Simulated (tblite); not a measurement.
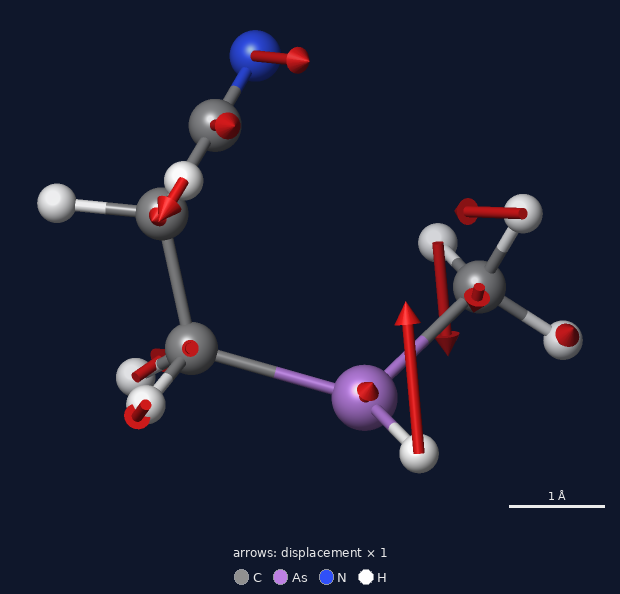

This is a relaxation of C4H8AsN (charge +1, multiplicity 2). The starting structure is drawn; red arrows show the displacements, at their true length. The two geometries are superimposed by the best rigid fit.

The picture is a ball-and-stick view, seen at a tilt.

These are results of GFN2-xTB geometry optimisation, gas phase in tblite 0.8.0, not measurements. 

**Which element moves most?**

Hydrogen: up to 1.63 Å, against 1.11 Å for nitrogen.

**What happened in the run?**

After 143 geometry steps the energy has fallen by 65.9 kJ/mol. The largest move after the best rigid fit is that of an H atom, 1.63 Å. Largest moves by element: H 1.63 Å, N 1.11 Å, C 0.66 Å, As 0.29 Å. Among the contacts that change: As–C 1.910 → 2.008 Å, As–H 1.545 → 1.493 Å, C–C 1.486 → 1.530 Å, C–H 1.135 → 1.093 Å. Among the angles between lasting bonds that change: C–As–H 115.4° → 104.1°, C–As–H 114.4° → 103.9°, As–C–C 118.2° → 110.2°. Cost: 0.68 s on 1 thread of Arm Neoverse V2, on a shared host.
